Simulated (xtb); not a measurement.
## Run report: GeSnH5Cl, energy and gradient calculation

The run: energy and gradient calculation of GeSnH5Cl, SMILES [Cl][SnH2][GeH3]. Method and program: GFN1-xTB (xtb 6.7.1).

The geometry comes from this level: PBE0-D4/def2-TZVP.

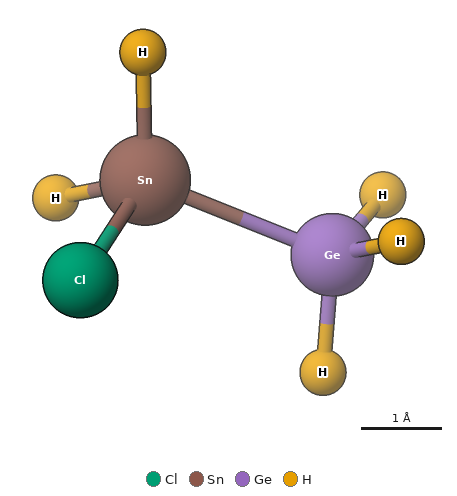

*The structure (ball-and-stick view, seen at a tilt). Sticks mark near contacts.*

Bond lengths as drawn: Cl–Sn 2.35 Å, Ge–H 1.53 to 1.54 Å, Ge–Sn 2.60 Å and H–Sn 1.71 Å.

The input (coord)
```
$coord
     -4.680095720248      2.539224993660     -0.070486784449  cl
     -0.809747644402      1.247030269641     -1.799208243256  sn
      1.315816300577     -1.479655555582      1.679399606955  ge
     -1.585102273336     -0.352433922243     -4.488666463824  h
      0.742473394365      3.980141163687     -2.516359307552  h
      1.701887347838      0.141729459347      4.051194865973  h
      3.888300474030     -2.450407865802      0.743040312203  h
     -0.399677075358     -3.733531904423      2.295639296195  h
$end
```

Run on 1 thread of Intel Xeon (Granite Rapids), 64 GiB of memory available, shared host.

Launched with:
```bash
xtb coord --grad --json --gfn 1 -P 1 | tee xtb.out
```

What the program printed
```
* xtb version 6.7.1
   ID    Z sym.   atoms
    1   17 cl     1
    2   50 sn     2
    3   32 ge     3
    4    1 h      4-8

           -------------------------------------------------
          |                Calculation Setup                |
           -------------------------------------------------

          program call               : xtb coord --grad --json --gfn 1 -P 1
          coordinate file            : coord
          omp threads                :                     1

           -------------------------------------------------
          |                 G F N 1 - x T B                 |
           -------------------------------------------------

      * Hamiltonian:
        H0-scaling (s, p, d)           1.850000    2.250000    2.000000
        zeta-weighting                 0.000000
      * Dispersion:
        s8                             2.400000
        a1                             0.630000
        a2                             5.000000
        s9                             0.000000
      * Repulsion:
        kExp                           1.500000
        rExp                           1.000000
      * Coulomb:
        alpha                          2.000000
        third order                    atomic
        anisotropic                    false
      * Halogen bond correction:
        rad-scale                      1.300000
        damping                        0.440000

          ...................................................
          :                      SETUP                      :
          :.................................................:
          :  # basis functions                  40          :
          :  # atomic orbitals                  37          :
          :  # shells                           19          :
          :  # electrons                        20          :
          :  # halogen bonds                     0          :
          :  max. iterations                   250          :
          :  Hamiltonian                  GFN1-xTB          :
          :  restarted?                      false          :
          :  GBSA solvation                  false          :
          :  PC potential                    false          :
          :  electronic temp.          300.0000000     K    :
          :  accuracy                    1.0000000          :
          :  -> integral cutoff          0.2500000E+02      :
          :  -> integral neglect         0.1000000E-07      :
          :  -> SCF convergence          0.1000000E-05 Eh   :
          :  -> wf. convergence          0.2000000E-04 e    :
          :  Broyden damping             0.4000000          :
          :  net charge                          0          :
          :  unpaired electrons                  0          :
          ...................................................

 iter      E             dE          RMSdq      gap      omega  full diag
   1    -10.9604866 -0.109605E+02  0.376E+00    4.99       0.0  T
   2    -11.0523429 -0.918563E-01  0.278E+00    3.33       1.0  T
   3    -11.1540108 -0.101668E+00  0.102E+00    4.44       1.0  T
   4    -11.1651050 -0.110942E-01  0.370E-01    4.12       1.0  T
   5    -11.1661570 -0.105205E-02  0.400E-02    4.19       1.0  T
   6    -11.1661550  0.204451E-05  0.173E-02    4.19       2.0  T
   7    -11.1661576 -0.255862E-05  0.328E-03    4.19      10.8  T
   8    -11.1661577 -0.157572E-06  0.678E-04    4.19      52.2  T
   9    -11.1661577 -0.351485E-08  0.111E-04    4.19     317.6  T
  10    -11.1661577 -0.155680E-10  0.180E-05    4.19    1961.5  T

   *** convergence criteria satisfied after 10 iterations ***

         #    Occupation            Energy/Eh            Energy/eV
      -------------------------------------------------------------
         1        2.0000           -0.9496492             -25.8413
       ...           ...                  ...                  ...
         4        2.0000           -0.5026696             -13.6783
         5        2.0000           -0.4937327             -13.4352
         6        2.0000           -0.4896098             -13.3230
         7        2.0000           -0.4859273             -13.2228
         8        2.0000           -0.4720928             -12.8463
         9        2.0000           -0.4595691             -12.5055
        10        2.0000           -0.4362292             -11.8704 (HOMO)
        11                         -0.2822175              -7.6795 (LUMO)
        12                         -0.2570688              -6.9952
        13                         -0.2503290              -6.8118
        14                         -0.2423275              -6.5941
        15                         -0.2311962              -6.2912
       ...                                ...                  ...
        37                          1.2508833              34.0383
      -------------------------------------------------------------
                  HL-Gap            0.1540117 Eh            4.1909 eV
             Fermi-level           -0.3592234 Eh           -9.7750 eV

 SCC (total)                   0 d,  0 h,  0 min,  0.006 sec
 SCC setup                      ...        0 min,  0.000 sec (  0.854%)
 Dispersion                     ...        0 min,  0.000 sec (  0.341%)
 classical contributions        ...        0 min,  0.000 sec (  0.158%)
 integral evaluation            ...        0 min,  0.002 sec ( 25.152%)
 iterations                     ...        0 min,  0.002 sec ( 29.692%)
 molecular gradient             ...        0 min,  0.003 sec ( 42.322%)
 printout                       ...        0 min,  0.000 sec (  1.397%)

         :::::::::::::::::::::::::::::::::::::::::::::::::::::
         ::                     SUMMARY                     ::
         :::::::::::::::::::::::::::::::::::::::::::::::::::::
         :: total energy             -11.138651432750 Eh    ::
         :: gradient norm              0.030035039944 Eh/a0 ::
         :: HOMO-LUMO gap              4.190870721169 eV    ::
         ::.................................................::
         :: SCC energy               -11.166157715155 Eh    ::
         :: -> electrostatic           0.020551899307 Eh    ::
         :: repulsion energy           0.030198604363 Eh    ::
         :: dispersion energy         -0.002692321958 Eh    ::
         :: halogen bond corr.         0.000000000000 Eh    ::
         :: add. restraining           0.000000000000 Eh    ::
         :: total charge              -0.000000000000 e     ::
         :::::::::::::::::::::::::::::::::::::::::::::::::::::

           -------------------------------------------------
          |                Property Printout                |
           -------------------------------------------------

    * Orbital Energies and Occupations

         #    Occupation            Energy/Eh            Energy/eV
      -------------------------------------------------------------
         1        2.0000           -0.9496492             -25.8413
         2        2.0000           -0.8754209             -23.8214
         3        2.0000           -0.6599041             -17.9569
         4        2.0000           -0.5026696             -13.6783
         5        2.0000           -0.4937327             -13.4352
         6        2.0000           -0.4896098             -13.3230
         7        2.0000           -0.4859273             -13.2228
         8        2.0000           -0.4720928             -12.8463
         9        2.0000           -0.4595691             -12.5055
        10        2.0000           -0.4362292             -11.8704 (HOMO)
        11                         -0.2822175              -7.6795 (LUMO)
        12                         -0.2570688              -6.9952
        13                         -0.2503290              -6.8118
        14                         -0.2423275              -6.5941
        15                         -0.2311962              -6.2912
        16                         -0.1558112              -4.2398
        17                         -0.1429090              -3.8888
        18                         -0.1007558              -2.7417
        19                         -0.0994856              -2.7071
        20                         -0.0894828              -2.4350
        21                         -0.0835384              -2.2732
       ...                                ...                  ...
        37                          1.2508833              34.0383
      -------------------------------------------------------------
                  HL-Gap            0.1540117 Eh            4.1909 eV
             Fermi-level           -0.3592234 Eh           -9.7750 eV

  Mulliken/CM5 charges         n(s)   n(p)   n(d)
     1cl   -0.19396 -0.20060   1.939  5.263 -0.009
     2sn    0.10933  0.03681   1.944  1.775  0.172
     3ge    0.12693 -0.06764   1.478  2.125  0.270
     4h     0.03013  0.07737   0.970  0.000  0.000
     5h     0.03013  0.07735   0.970  0.000  0.000
     6h    -0.03159  0.02833   1.032  0.000  0.000
     7h    -0.03941  0.02000   1.039  0.000  0.000
     8h    -0.03156  0.02837   1.032  0.000  0.000

Wiberg/Mayer (AO) data.
largest (>0.10) Wiberg bond orders for each atom

 ---------------------------------------------------------------------------
     #   Z sym  total        # sym  WBO       # sym  WBO       # sym  WBO
 ---------------------------------------------------------------------------
     1  17 cl   1.248 --     2 sn   0.942     3 ge   0.178
     2  50 sn   2.834 --     1 cl   0.942     5 h    0.665     4 h    0.665
                             3 ge   0.529
     3  32 ge   3.827 --     8 h    0.915     6 h    0.915     7 h    0.913
                             2 sn   0.529     5 h    0.189     4 h    0.189
                             1 cl   0.178
     4   1 h    1.002 --     2 sn   0.665     3 ge   0.189
     5   1 h    1.002 --     2 sn   0.665     3 ge   0.189
     6   1 h    0.996 --     3 ge   0.915
     7   1 h    0.996 --     3 ge   0.913
     8   1 h    0.996 --     3 ge   0.915
 ---------------------------------------------------------------------------

Topologies differ in total number of bonds
Writing topology from bond orders to xtbtopo.mol

 dipole moment from electron density (au)
     X       Y       Z
   1.2574  -0.4787  -0.4322  total (Debye):    3.592

           -------------------------------------------------
          | TOTAL ENERGY              -11.138651432750 Eh   |
          | GRADIENT NORM               0.030035039944 Eh/α |
          | HOMO-LUMO GAP               4.190870721169 eV   |
           -------------------------------------------------

------------------------------------------------------------------------
------------------------------------------------------------------------
 total:
 *  cpu-time:     0 d,  0 h,  0 min,  0.011 sec
 * ratio c/w:     1.000 speedup
 SCF:
 *  cpu-time:     0 d,  0 h,  0 min,  0.006 sec
 * ratio c/w:     1.000 speedup
```

Standard error
```
normal termination of xtb
```

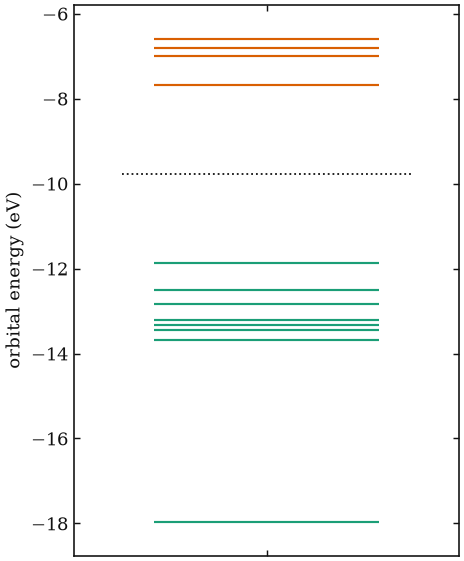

*Orbital energies near the frontier; the dotted line parts filled from empty levels, and levels within 0.02 eV of each other stand side by side.*

Highest filled −11.87 eV, lowest empty −7.68 eV, 4.19 eV apart.

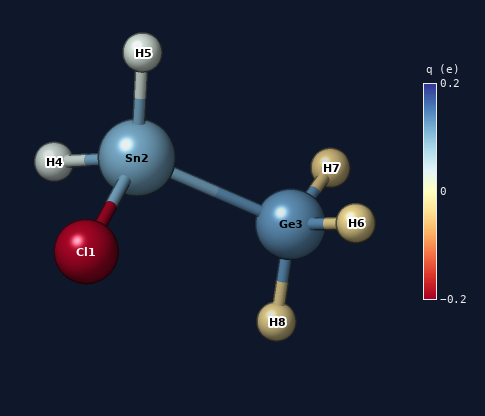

*Mulliken charges, as the colour of each atom (ball-and-stick view, seen at a tilt; atoms are numbered from 1 in the order of the input).*

By element: Cl −0.19, Sn +0.11, Ge +0.13 and H −0.04 to +0.03 e.

Results in brief

| quantity | value |
| --- | --- |
| outcome | converged |
| electrons treated | 20 |
| total energy | −11.138651 hartree |
| dispersion energy | −0.002692 hartree |
| basis functions | 40 |
| largest force | 0.819 eV/Å |
| HOMO | −11.87 eV |
| LUMO | −7.68 eV |
| dipole moment | 3.59 D |
| peak memory | 0.072 GiB |
